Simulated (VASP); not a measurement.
## Single-point calculation, with input and output: NaI

- system: NaI (2 atoms in the cell)
- method: DFT, plane waves, PAW, settings varied from a PBE run (VASP 6.6.1)

The structure was built on a prototype by a generator. The geometry comes from this level: r2SCAN (a point of a series of strains).

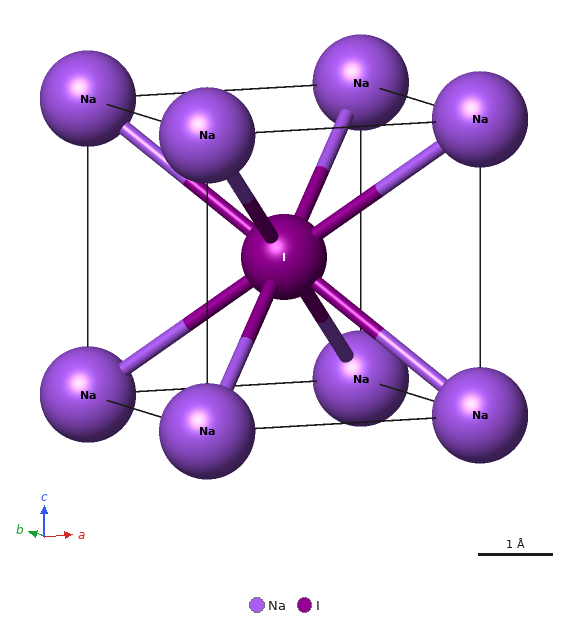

**Figure 1.** The structure (ball-and-stick view of the cell of the calculation, seen slightly off an axis). Near neighbours in the crystal (not all of them lie inside the picture): Na has 8 I at 3.50 Å; I has 8 Na at 3.50 Å.

INCAR:
```
ENCUT = 520.000000
SIGMA = 0.020000
GGA = PE
PREC = Accurate
IBRION = -1
ISIF = 2
ISMEAR = -1
NBANDS = 14
NELM = 120
NSW = 0
LASPH = .TRUE.
LCHARG = .FALSE.
LWAVE = .FALSE.
LREAL = .FALSE.
EDIFF = 1e-05
IVDW = 12
```

KPOINTS:
```
KPOINTS created by Atomic Simulation Environment
0
Gamma
6 6 6
0 0 0
```

POSCAR:
```
Na I
 1.0000000000000000
     4.0267987335999997    0.0000000000000000    0.0000000000000000
     0.0000000000000000    4.0405365579000003    0.0000000000000000
     0.0000000000000000    0.0000000000000000    4.0405365579000003
 Na  I
   1   1
Cartesian
  0.0000000000000000  0.0000000000000000  0.0000000000000000
  2.0133993667999999  2.0202682789500006  2.0202682789500006
```

Launch command:
```bash
mpirun -np 1 vasp_std
```

OSZICAR:
```
N       E                     dE             d eps       ncg     rms          rms(c)
DAV:   1     0.856026550899E+02    0.85603E+02   -0.66989E+03  1120   0.922E+02
DAV:   2     0.156276026227E+01   -0.84040E+02   -0.78289E+02  1194   0.222E+02
DAV:   3    -0.504121555416E+01   -0.66040E+01   -0.65627E+01  1462   0.604E+01
DAV:   4    -0.519592486494E+01   -0.15471E+00   -0.15466E+00  1330   0.953E+00
DAV:   5    -0.520035667335E+01   -0.44318E-02   -0.44317E-02  1542   0.161E+00    0.196E+00
DAV:   6    -0.509855862261E+01    0.10180E+00   -0.90814E-02  1338   0.180E+00    0.130E+00
DAV:   7    -0.507175872846E+01    0.26800E-01   -0.89551E-02  1392   0.158E+00    0.632E-01
DAV:   8    -0.507220957192E+01   -0.45084E-03   -0.59490E-03  1210   0.623E-01    0.875E-02
DAV:   9    -0.507216087343E+01    0.48698E-04   -0.16559E-04  1438   0.130E-01    0.354E-02
DAV:  10    -0.507218260581E+01   -0.21732E-04   -0.56167E-05  1276   0.688E-02    0.873E-03
DAV:  11    -0.507218274306E+01   -0.13725E-06   -0.66026E-06  1284   0.264E-02
   1 F= -.55943425E+01 E0= -.55943425E+01  d E =-.134983E-11
```

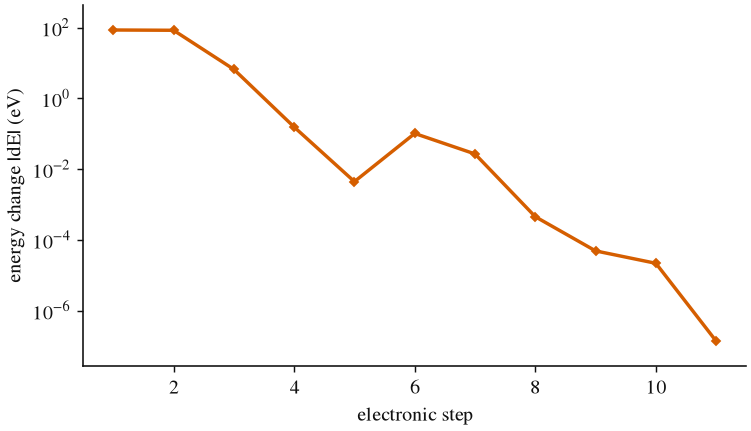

**Figure 2.** Convergence of the self-consistent field: energy change |dE| against the electronic step. It takes 11 electronic steps. The density is held fixed in the first few steps, and dE rises again when its update begins.

Parts of OUTCAR:
```
k-points           NKPTS =     40   k-points in BZ     NKDIM =     40   number of bands    NBANDS=     14

   NELECT =      14.0000    total number of electrons

   dimension x,y,z NGX =    30 NGY =   30 NGZ =   30
   dimension x,y,z NGXF=    60 NGYF=   60 NGZF=   60

  energy-cutoff  :      520.00
  volume of cell :       65.74
      direct lattice vectors                 reciprocal lattice vectors
     4.026798734  0.000000000  0.000000000     0.248336226  0.000000000  0.000000000
     0.000000000  4.040536558  0.000000000     0.000000000  0.247491883  0.000000000
     0.000000000  0.000000000  4.040536558     0.000000000  0.000000000  0.247491883

 k-points in reciprocal lattice and weights: KPOINTS created by Atomic Simulation Env
   0.00000000  0.00000000  0.00000000       0.005
   0.16666667  0.00000000  0.00000000       0.009
   0.33333333  0.00000000  0.00000000       0.009
   0.50000000  0.00000000  0.00000000       0.005
   0.00000000  0.16666667  0.00000000       0.019
   0.16666667  0.16666667  0.00000000       0.037
   0.33333333  0.16666667  0.00000000       0.037
   0.50000000  0.16666667  0.00000000       0.019
   0.00000000  0.33333333  0.00000000       0.019
   0.16666667  0.33333333  0.00000000       0.037
   0.33333333  0.33333333  0.00000000       0.037
   0.50000000  0.33333333  0.00000000       0.019
   0.00000000  0.50000000  0.00000000       0.009
   0.16666667  0.50000000  0.00000000       0.019
   0.33333333  0.50000000  0.00000000       0.019
   0.50000000  0.50000000  0.00000000       0.009
   0.00000000  0.16666667  0.16666667       0.019
   0.16666667  0.16666667  0.16666667       0.037
   0.33333333  0.16666667  0.16666667       0.037
   0.50000000  0.16666667  0.16666667       0.019
   0.00000000  0.33333333  0.16666667       0.037
   0.16666667  0.33333333  0.16666667       0.074
   0.33333333  0.33333333  0.16666667       0.074
   0.50000000  0.33333333  0.16666667       0.037
   0.00000000  0.50000000  0.16666667       0.019
   0.16666667  0.50000000  0.16666667       0.037
   0.33333333  0.50000000  0.16666667       0.037
   0.50000000  0.50000000  0.16666667       0.019
   0.00000000  0.33333333  0.33333333       0.019
   0.16666667  0.33333333  0.33333333       0.037
   0.33333333  0.33333333  0.33333333       0.037
   0.50000000  0.33333333  0.33333333       0.019
   0.00000000  0.50000000  0.33333333       0.019
   0.16666667  0.50000000  0.33333333       0.037
   0.33333333  0.50000000  0.33333333       0.037
   0.50000000  0.50000000  0.33333333       0.019
   0.00000000  0.50000000  0.50000000       0.005
   0.16666667  0.50000000  0.50000000       0.009
   0.33333333  0.50000000  0.50000000       0.009
   0.50000000  0.50000000  0.50000000       0.005

 E-fermi :   2.4397

 k-point     1 :       0.0000    0.0000    0.0000
  band No.  band energies     occupation
      1     -21.7260      2.00000
      2     -21.7255      2.00000
      3     -21.7255      2.00000
      4      -9.8584      2.00000
      5       1.3105      2.00000
      6       1.3105      2.00000
      7       1.3425      2.00000
      8       4.2775      0.00000
      9       7.5479      0.00000
     10       7.5710      0.00000
     11      13.1906      0.00000
     12      13.1906      0.00000
     13      13.2261      0.00000
     14      13.8347      0.00000

 k-point     2 :       0.1667    0.0000    0.0000
  band No.  band energies     occupation
      1     -21.7282      2.00000
      2     -21.7253      2.00000
      3     -21.7253      2.00000
      4      -9.7800      2.00000
      5       0.4081      2.00000
      6       1.3882      2.00000
      7       1.3882      2.00000
      8       4.9692      0.00000
      9       7.7747      0.00000
     10       8.3845      0.00000
     11      11.7466      0.00000
     12      11.7466      0.00000
     13      12.3976      0.00000
     14      13.9333      0.00000

 k-point     3 :       0.3333    0.0000    0.0000
  band No.  band energies     occupation
      1     -21.7324      2.00000
      2     -21.7249      2.00000
      3     -21.7249      2.00000
      4      -9.6118      2.00000
      5      -0.8195      2.00000
      6       1.5545      2.00000
      7       1.5545      2.00000
      8       5.9454      0.00000
      9       8.4162      0.00000
     10       8.9150      0.00000
     11      10.3824      0.00000
     12      10.3824      0.00000
     13      11.8379      0.00000
     14      12.9362      0.00000

 k-point     4 :       0.5000    0.0000    0.0000
  band No.  band energies     occupation
      1     -21.7345      2.00000
      2     -21.7247      2.00000
      3     -21.7247      2.00000
      4      -9.5213      2.00000
      5      -1.3073      2.00000
      6       1.6439      2.00000
      7       1.6439      2.00000
      8       6.6094      0.00000
      9       8.2861      0.00000
     10       9.0260      0.00000
     11       9.8729      0.00000
     12       9.8729      0.00000
     13      10.7423      0.00000
     14      14.9238      0.00000

 k-point     5 :       0.0000    0.1667    0.0000
  band No.  band energies     occupation
      1     -21.7276      2.00000
      2     -21.7258      2.00000
      3     -21.7253      2.00000
      4      -9.7816      2.00000
      5       0.3884      2.00000
      6       1.3867      2.00000
      7       1.4183      2.00000
      8       4.9763      0.00000
      9       7.7900      0.00000
     10       8.3478      0.00000
     11      11.7247      0.00000
     12      11.7756      0.00000
     13      12.3748      0.00000
     14      13.9116      0.00000

 [... the levels of 34 k-points are left out ...]

 k-point    40 :       0.5000    0.5000    0.5000
  band No.  band energies     occupation
      1     -21.7322      2.00000
      2     -21.7314      2.00000
      3     -21.7314      2.00000
      4      -8.9647      2.00000
      5      -0.1441      2.00000
      6      -0.1304      2.00000
      7      -0.1304      2.00000
      8       6.1488      0.00000
      9       6.1499      0.00000
     10       6.1499      0.00000
     11       8.5393      0.00000
     12      15.5677      0.00000
     13      15.5677      0.00000
     14      15.6417      0.00000

  Total      -0.32195    -0.39117    -0.39117     0.00000     0.00000    -0.00000
  in kB      -7.84632    -9.53318    -9.53318     0.00000     0.00000    -0.00000
  external pressure =       -8.97 kB  Pullay stress =        0.00 kB

 POSITION                                       TOTAL-FORCE (eV/Angst)
 -----------------------------------------------------------------------------------
      0.00000      0.00000      0.00000         0.000000      0.000000      0.000000
      2.01340      2.02027      2.02027         0.000000      0.000000      0.000000
 -----------------------------------------------------------------------------------
    total drift:                                0.000000     -0.000000     -0.000000

  FREE ENERGIE OF THE ION-ELECTRON SYSTEM (eV)
  ---------------------------------------------------
  free  energy   TOTEN  =        -5.5943424567 eV

  energy  without entropy=       -5.5943424567  energy(sigma->0) =       -5.59434246
```

Summary:

```tsv
quantity	value
outcome	converged
space group (tolerance 0.01 Å)	P4/mmm (123)
electrons treated	14
free energy	−5.5943 eV
Fermi energy	2.440 eV
band gap	2.29 eV
pressure	−0.90 GPa
largest force (length of the vector)	under 0.001 eV/Å
hardware	1 CPU thread, shared host
wall time	22 s
peak memory	0.18 GiB
```

Remarks:

Settings chosen away from the usual ones: EDIFF = 1e-05; IVDW = 12.

Hardware: one MPI rank of Intel Xeon Platinum 8488C. The machine was shared with other jobs.
